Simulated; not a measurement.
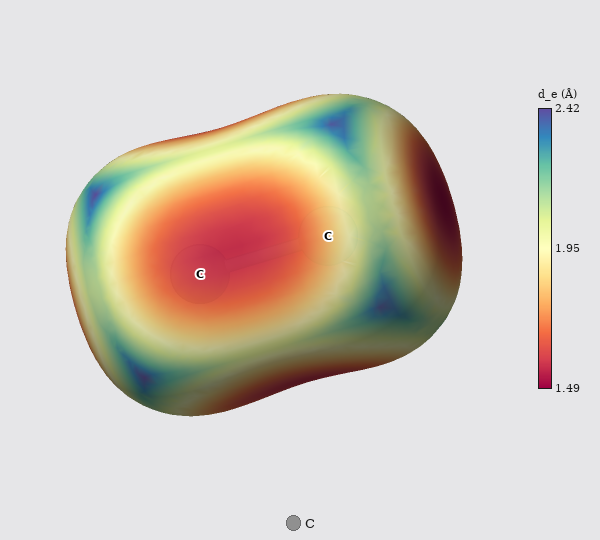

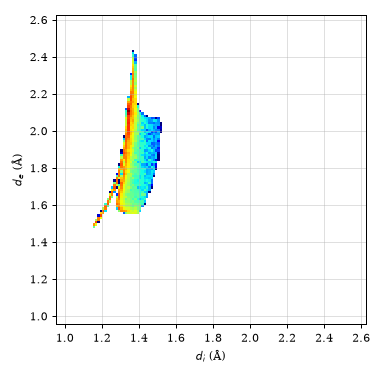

Hirshfeld surface computed for one C₂ unit (covalently bonded non-metal atoms) in LaC2 in space group I4/mmm, coloured by d_e. The second picture is its fingerprint plot, coloured by area on a logarithmic scale (blue little, red much).

The surface is where the fragment's share of the procrystal density (the sum of the densities of spherically averaged neutral Hartree-Fock atoms) equals one half. d_i and d_e are the distances from the surface to the nearest nucleus inside and outside. From Rb on the atoms have core potentials, so only their outer electrons count.

Origin of the cell: coordinates from a relaxation in a fixed cell with DFT r2SCAN, scalar-relativistic, plane waves, PAW.

```cif
data_structure
_symmetry_space_group_name_H-M 'I4/mmm'
_symmetry_Int_Tables_number 139
_cell_length_a 3.9549
_cell_length_b 3.9549
_cell_length_c 6.5722
_cell_angle_alpha 90.000
_cell_angle_beta 90.000
_cell_angle_gamma 90.000
_cell_volume 102.80
loop_
_atom_site_label
_atom_site_type_symbol
_atom_site_symmetry_multiplicity
_atom_site_Wyckoff_symbol
_atom_site_fract_x
_atom_site_fract_y
_atom_site_fract_z
_atom_site_occupancy
La1 La 2 a 0.00000 0.00000 0.00000 1
C1 C 4 e 0.00000 0.00000 0.40205 1
```

**What is the shortest distance from the fragment to an atom outside it?**

C–La, 2.64 Å.

**How is the surface shared among contacts (nearest atom inside ··· nearest atom outside)?**

C···La 96 %, C···C 3.6 %. The surface faces 6 neighbours with more than 2 % of its area each: 6 La.

**Give the size and shape of the surface.**

It encloses about 16.8 Å³, has an area of about 33 Å² and a globularity of 0.96 (1 for a sphere).

**Where does the fingerprint reach closest to the origin?**

The smallest d_i + d_e is about 2.6 Å, which belongs to the shortest contact, C···La at 2.64 Å; d_e runs from 1.49 to 2.42 Å.

Run time: the r2SCAN relaxation behind this (3 atoms in its input) took 41 s on 4 threads of AMD EPYC (Zen 3), with a peak memory of 0.64 GiB. Launch command: `dft run input.yaml --threads 4 --pin off --max-ram 7168MiB --backend cpu --events-out ev --progress --plain --runs-dir out`. The host was shared, and the program was a development build.
